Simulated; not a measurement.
Molecular dynamics, with input and output: H17O8F (part 1 of 2)

System: H17O8F (disordered cell, 26 atoms in the cell).
Method: DFT PBEsol, scalar-relativistic, plane waves, PAW.

The run did not end well. One setting was made poor on purpose. It belongs to a series of runs on one base structure; here: dynamics from the last frame of the run before. Figures and captions count atoms from 1; the log counts them from 0 in places.

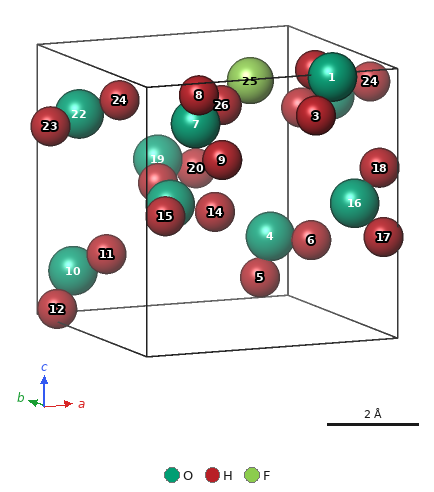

The structure as given in the input (spheres-only view of the cell of the calculation, seen slightly off an axis; atoms are numbered from 1 in the order of the input).

The input
```yaml
accuracy: low
crystal:
  lattice:
    - [6.029485, 0.0, 0.0]
    - [0.0, 6.029485, 0.0]
    - [0.0, 0.0, 6.029485]
  atoms:
    - { symbol: O, position: [0.7437873, 0.00839894, 0.98533667] }
    - { symbol: H, position: [0.74359068, 0.16679235, 0.98596649] }
    - { symbol: H, position: [0.65429037, -0.0455359, 0.85707987] }
    - { symbol: O, position: [0.75671377, 0.6039183, 0.29837957] }
    - { symbol: H, position: [0.7165181, 0.60680336, 0.14861575] }
    - { symbol: H, position: [0.87011605, 0.49066271, 0.294677] }
    - { symbol: O, position: [0.31376462, 0.27388648, 0.79964521] }
    - { symbol: H, position: [0.27784076, 0.16104622, 0.92559381] }
    - { symbol: H, position: [0.37116744, 0.16200889, 0.67891149] }
    - { symbol: O, position: [0.12032732, 0.94960681, 0.16046484] }
    - { symbol: H, position: [0.20122788, 0.82908576, 0.23505201] }
    - { symbol: H, position: [0.0208327, 0.86676325, 0.03877857] }
    - { symbol: O, position: [0.35831716, 0.60692619, 0.44413429] }
    - { symbol: H, position: [0.52457278, 0.57901515, 0.40933425] }
    - { symbol: H, position: [0.27923909, 0.47025487, 0.42748565] }
    - { symbol: O, position: [0.89970157, 1.16250983, 0.4815119] }
    - { symbol: H, position: [0.9645765, 1.04723805, 0.37006001] }
    - { symbol: H, position: [0.9967221, 1.15692984, 0.60757324] }
    - { symbol: O, position: [0.47942704, -0.00266566, 0.5410839] }
    - { symbol: H, position: [0.6373114, 0.01066603, 0.49452867] }
    - { symbol: H, position: [0.41814875, -0.14498781, 0.47964597] }
    - { symbol: O, position: [1.03836177, 0.70568941, 0.78638289] }
    - { symbol: H, position: [0.89379729, 0.63731896, 0.76146493] }
    - { symbol: H, position: [1.15182634, 0.59680006, 0.84678057] }
    - { symbol: F, position: [0.61967309, 0.4737482, 0.90667107] }
    - { symbol: H, position: [0.47073436, 0.39401061, 0.83871581] }
basis:
  ecutwfc: 420.0
kpoints:
  mp_grid: { grid: [1, 1, 1] }
hamiltonian:
  xc: pbesol
scf:
  occupations: { method: fermi_dirac, width: 0.02 }
  lower_state_search: "off"
  max_iter: 69
md:
  timestep: 5.0
  n_steps: 200
  ensemble: nvt_langevin
  temperature: 500.0
  initial_velocities: maxwell_boltzmann
  seed: 385600
  friction: 0.01
```

Hardware: 1 thread of Intel Xeon (Sapphire Rapids), 16 GiB of memory available, shared host.

Command:
```bash
dft run input.yaml --threads 1 --pin off --max-ram 3072MiB --backend cpu --events-out ev --progress --plain --runs-dir out
```

Output
```
Warning: md: disabling space-group detection — thermal motion breaks the input geometry's symmetry, so no spatial operation reduces the k-mesh or symmetrises the density; time reversal is kept, so that k and −k are solved as one point where they differ and the mesh holds both, and exact exchange and, on two spinor components, a DFT+U term hold to it where the run has them: on two components no moment then forms, and a state that bears one, which a typed moment (crystal.atoms[].spin; refused beside efield: under a hybrid functional) reaches, can lie lower, under hf by electronvolts; crystal.symmetry.detect: false (a key that needs symmetry detection or time reversal refuses this as the deck is read) with time_reversal: false beside it drops time reversal too
Engine: dft, x86_64-unknown-linux-gnu
Pseudopotentials: kind: paw
Pseudopotential: O, paw, valence charge 6, recommended cutoff 420 eV (normal), O.paw
Pseudopotential: H, paw, valence charge 1, recommended cutoff 420 eV (normal), H.paw
Pseudopotential: F, paw, valence charge 7, recommended cutoff 420 eV (normal), F.paw
Functional definition: PBEsol
  exchange = pbesol_x
  correlation = pbesol_c
Crystal: 26 atoms, lattice volume = 219.200 Å³
Basis set: ecut = 420 eV, 4337 PW (Γ), exchange–correlation on 90×90×90 points (8 copies of the dense FFT grid, shifted against one another)
Bands: 62, of which v1, the nominal top of the filled ones, is band 36 counted from 1 (35 counted from 0)
Symmetry: 1 space group operations
k-points: 1
Non-local potential: O, projectors of the file, l = 0: 2, l = 1: 2, l = 2: 1
Non-local potential: H, projectors of the file, l = 0: 2, l = 1: 1
Non-local potential: F, projectors of the file, l = 0: 2, l = 1: 2, l = 2: 1
PAW form: soft (Blöchl's): semilocal exchange-correlation on the pseudo side does not see the compensation charge
PAW frozen core: O, regenerated for the run's functional, and the local potential with it (the file was generated under x = pbe(κ = 0.804, μ = 0.2195149727645171), c = pbe(β = 0.06672455060314922))
PAW frozen core: F, regenerated for the run's functional, and the local potential with it (the file was generated under x = pbe(κ = 0.804, μ = 0.2195149727645171), c = pbe(β = 0.06672455060314922))
PAW one-centre angular grid: O, 110 points (default); XC on 64 Gauss nodes
PAW one-centre angular grid: H, 110 points (default); XC on 64 Gauss nodes
PAW one-centre angular grid: F, 110 points (default); XC on 64 Gauss nodes
Initial density: superposition of atomic densities (neutral atoms: chi_scale 0, normalization atom), corrected by the library's trained network
Initial wavefunctions: pseudopotential atomic-orbital guess
Functional: x = pbesol(κ = 0.804, μ = 0.12345679012345678), c = pbesol(β = 0.046)
SCF iter   1: F=—  HF=-5556.316361 eV  |F-HF|=—  |Δ(HF+E_count)|=         —  Δρ=5.96e-3  dr2=5.43e-2  ethr=1.77e-3  ⟨swp⟩=6.0  Hψ=278  notcnv=0  defer=5
preconditioner: auto → Resta (q_TF=auto, 2.266 Å⁻¹)  ε∞=2.3  [insulator: Δε(μ)=4.413 eV  Ē_g=18.347 eV  σ=0.020 eV  W_gap=1.00  n_scr=32 (ndim 8)  ℏωp=21.3 eV  f_vac=0.181  D(μ)=0.00/eV (n_scr^D=0)  ε∞_Penn≈2.3]
SCF iter   2: F=—  HF=-5556.301070 eV  |F-HF|=—  |Δ(HF+E_count)|=   1.53e-2  Δρ=2.43e-3  dr2=9.83e-3  ethr=7.55e-5  ⟨swp⟩=2.0  Hψ=99  notcnv=0  defer=18
SCF iter   3: F=—  HF=-5556.299931 eV  |F-HF|=—  |Δ(HF+E_count)|=   1.14e-3  Δρ=9.86e-4  dr2=2.03e-3  ethr=1.37e-5  ⟨swp⟩=2.0  Hψ=79  notcnv=0  defer=18
SCF iter   4: F=—  HF=-5556.300054 eV  |F-HF|=—  |Δ(HF+E_count)|=   1.23e-4  Δρ=2.49e-4  dr2=1.54e-4  ethr=2.82e-6  ⟨swp⟩=2.0  Hψ=79  notcnv=0  defer=18
SCF iter   5: F=—  HF=-5556.300188 eV  |F-HF|=—  |Δ(HF+E_count)|=   1.35e-4  Δρ=1.90e-4  dr2=6.33e-5  ethr=2.15e-7  ⟨swp⟩=3.0  Hψ=113  notcnv=0  defer=18
SCF iter   6: F=—  HF=-5556.300185 eV  |F-HF|=—  |Δ(HF+E_count)|=   3.19e-6  Δρ=3.66e-5  dr2=2.76e-6  ethr=8.79e-8  ⟨swp⟩=2.0  Hψ=72  notcnv=0  defer=18
SCF iter   7: F=—  HF=-5556.300190 eV  |F-HF|=—  |Δ(HF+E_count)|=   4.41e-6  Δρ=1.16e-5  dr2=2.64e-7  ethr=3.84e-9  ⟨swp⟩=2.0  Hψ=71  notcnv=0  defer=18
SCF iter   8: F=—  HF=-5556.300190 eV  |F-HF|=—  |Δ(HF+E_count)|=   3.94e-7  Δρ=7.23e-6  dr2=7.78e-8  ethr=3.66e-10  ⟨swp⟩=2.0  Hψ=80  notcnv=0  defer=18
SCF iter   9: F=-5556.300190 eV  HF=-5556.300190 eV  |F-HF|=1.16e-8  |Δ(HF+E_count)|=   3.69e-8  Δρ=1.60e-6  dr2=5.19e-9  ethr=3.61e-11  ⟨swp⟩=5.0  Hψ=183  notcnv=0
SCF 1 converged in 9 iterations: F = -5556.300190 eV  dr2 = 5.19e-9
  greatest PAW one-centre occupation: 0.927 electrons in one spin orbital (limit 2), on the F atom at site 24 (counted from 0), in its partial waves of l = 0
md step     0: t =     0.00 fs  T =   480.8 K  F+E_penalty+E_count = -5556.30019003 eV  E_kin = 1.615750 eV  (9 SCF iters)
Initial density: handed on by an earlier stage of this run
Initial wavefunctions: those handed on with the density
SCF iter   1: F=—  HF=-5550.505330 eV  |F-HF|=—  |Δ(HF+E_count)|=         —  Δρ=5.11e-2  dr2=2.77e0  ethr=3.10e-3  ⟨swp⟩=6.0  Hψ=292  notcnv=0  defer=8
preconditioner: auto → Resta (q_TF=auto, 2.266 Å⁻¹)  ε∞=2.3  [insulator: Δε(μ)=3.795 eV  Ē_g=18.821 eV  σ=0.020 eV  W_gap=1.00  n_scr=32 (ndim 8)  ℏωp=21.3 eV  f_vac=0.197  D(μ)=0.00/eV (n_scr^D=0)  ε∞_Penn≈2.3]
SCF iter   2: F=—  HF=-5549.888030 eV  |F-HF|=—  |Δ(HF+E_count)|=   6.17e-1  Δρ=2.16e-2  dr2=3.62e-1  ethr=3.10e-3  ⟨swp⟩=2.0  Hψ=112  notcnv=0  defer=18
SCF iter   3: F=—  HF=-5549.850123 eV  |F-HF|=—  |Δ(HF+E_count)|=   3.79e-2  Δρ=8.82e-3  dr2=7.36e-2  ethr=5.03e-4  ⟨swp⟩=2.0  Hψ=74  notcnv=0  defer=18
SCF iter   4: F=—  HF=-5549.853541 eV  |F-HF|=—  |Δ(HF+E_count)|=   3.42e-3  Δρ=1.65e-3  dr2=6.20e-3  ethr=1.02e-4  ⟨swp⟩=2.0  Hψ=112  notcnv=0  defer=18
SCF iter   5: F=—  HF=-5549.854278 eV  |F-HF|=—  |Δ(HF+E_count)|=   7.37e-4  Δρ=1.04e-3  dr2=2.07e-3  ethr=8.61e-6  ⟨swp⟩=3.0  Hψ=81  notcnv=0  defer=18
SCF iter   6: F=—  HF=-5549.854410 eV  |F-HF|=—  |Δ(HF+E_count)|=   1.32e-4  Δρ=3.08e-4  dr2=1.58e-4  ethr=2.87e-6  ⟨swp⟩=2.0  Hψ=80  notcnv=0  defer=18
SCF iter   7: F=—  HF=-5549.854473 eV  |F-HF|=—  |Δ(HF+E_count)|=   6.37e-5  Δρ=1.53e-4  dr2=3.89e-5  ethr=2.20e-7  ⟨swp⟩=2.0  Hψ=80  notcnv=0  defer=18
SCF iter   8: F=—  HF=-5549.854469 eV  |F-HF|=—  |Δ(HF+E_count)|=   4.43e-6  Δρ=3.03e-5  dr2=1.88e-6  ethr=5.40e-8  ⟨swp⟩=2.0  Hψ=80  notcnv=0  defer=18
SCF iter   9: F=—  HF=-5549.854475 eV  |F-HF|=—  |Δ(HF+E_count)|=   6.02e-6  Δρ=1.51e-5  dr2=3.92e-7  ethr=2.61e-9  ⟨swp⟩=2.0  Hψ=78  notcnv=0  defer=18
SCF iter  10: F=—  HF=-5549.854475 eV  |F-HF|=—  |Δ(HF+E_count)|=   3.85e-7  Δρ=6.88e-6  dr2=8.75e-8  ethr=5.45e-10  ⟨swp⟩=2.0  Hψ=78  notcnv=0  defer=18
SCF iter  11: F=-5549.854475 eV  HF=-5549.854475 eV  |F-HF|=1.19e-8  |Δ(HF+E_count)|=   9.59e-8  Δρ=1.98e-6  dr2=8.25e-9  ethr=3.61e-11  ⟨swp⟩=5.0  Hψ=180  notcnv=0
SCF 2 converged in 11 iterations: F = -5549.854475 eV  dr2 = 8.25e-9
md step     1: t =     5.00 fs  T =  8105.2 K  F+E_penalty+E_count = -5549.85447539 eV  E_kin = 27.239700 eV  (11 SCF iters)
[... from here on the SCF iterations and repeated set-up lines of each step are left out, up to the last step ...]
md step     2: t =    10.00 fs  T = 492453.6 K  F+E_penalty+E_count = -5499.64655735 eV  E_kin = 1655.018239 eV  (31 SCF iters)
md step     3: t =    15.00 fs  T = 5100274.5 K  F+E_penalty+E_count = -5355.89468902 eV  E_kin = 17140.798528 eV  (30 SCF iters)
md step     4: t =    20.00 fs  T = 12455543.7 K  F+E_penalty+E_count = -5508.71867056 eV  E_kin = 41860.092619 eV  (26 SCF iters)
md step     5: t =    25.00 fs  T = 13253955.0 K  F+E_penalty+E_count = -5302.03980243 eV  E_kin = 44543.361321 eV  (20 SCF iters)
md step     6: t =    30.00 fs  T = 26368173.0 K  F+E_penalty+E_count = -5353.45898995 eV  E_kin = 88617.100220 eV  (24 SCF iters)
md step     7: t =    35.00 fs  T = 54195097.9 K  F+E_penalty+E_count = -5260.83097442 eV  E_kin = 182136.715609 eV  (26 SCF iters)
md step     8: t =    40.00 fs  T = 58999586.5 K  F+E_penalty+E_count = -5403.26044584 eV  E_kin = 198283.448786 eV  (32 SCF iters)
md step     9: t =    45.00 fs  T = 53736514.4 K  F+E_penalty+E_count = -5483.87184955 eV  E_kin = 180595.526551 eV  (23 SCF iters)
md step    10: t =    50.00 fs  T = 51357733.4 K  F+E_penalty+E_count = -5423.65618179 eV  E_kin = 172601.014660 eV  (23 SCF iters)
md step    11: t =    55.00 fs  T = 49994670.1 K  F+E_penalty+E_count = -5430.28134991 eV  E_kin = 168020.085978 eV  (24 SCF iters)
md step    12: t =    60.00 fs  T = 46279471.7 K  F+E_penalty+E_count = -5487.90285444 eV  E_kin = 155534.195945 eV  (26 SCF iters)
md step    13: t =    65.00 fs  T = 40629303.5 K  F+E_penalty+E_count = -5313.58153845 eV  E_kin = 136545.336833 eV  (44 SCF iters)
md step    14: t =    70.00 fs  T = 38365841.3 K  F+E_penalty+E_count = -5508.73433182 eV  E_kin = 128938.383844 eV  (28 SCF iters)
md step    15: t =    75.00 fs  T = 37854584.9 K  F+E_penalty+E_count = -5411.20405073 eV  E_kin = 127220.173774 eV  (27 SCF iters)
md step    16: t =    80.00 fs  T = 42661809.6 K  F+E_penalty+E_count = -5493.03642261 eV  E_kin = 143376.102113 eV  (22 SCF iters)
md step    17: t =    85.00 fs  T = 38687665.6 K  F+E_penalty+E_count = -5483.58375867 eV  E_kin = 130019.958124 eV  (32 SCF iters)
md step    18: t =    90.00 fs  T = 34924807.9 K  F+E_penalty+E_count = -5470.61490920 eV  E_kin = 117373.896477 eV  (36 SCF iters)
md step    19: t =    95.00 fs  T = 38421328.6 K  F+E_penalty+E_count = -5267.87638855 eV  E_kin = 129124.863204 eV  (46 SCF iters)
md step    20: t =   100.00 fs  T = 58389993.4 K  F+E_penalty+E_count = -5469.27084350 eV  E_kin = 196234.752523 eV  (23 SCF iters)
md step    21: t =   105.00 fs  T = 53438453.5 K  F+E_penalty+E_count = -5493.00921207 eV  E_kin = 179593.815615 eV  (26 SCF iters)
SCF 23 converged in 35 iterations: F = -5466.326015 eV  dr2 = 3.70e-9
md step    22: t =   110.00 fs  T = 48863079.4 K  F+E_penalty+E_count = -5466.32601504 eV  E_kin = 164217.081435 eV  (35 SCF iters)
SCF 24 converged in 24 iterations: F = -4777.795325 eV  dr2 = 2.40e-8
md step    23: t =   115.00 fs  T = 68633813.0 K  F+E_penalty+E_count = -4777.79532511 eV  E_kin = 230661.771456 eV  (24 SCF iters)
```

Timing: the PBEsol dynamics run behind this (26 atoms in its input) was stopped at its time limit after 41 min of wall time on one thread of Intel Xeon Platinum 8488C (Sapphire Rapids). The machine was shared, so the time is rough. The program was a development build.
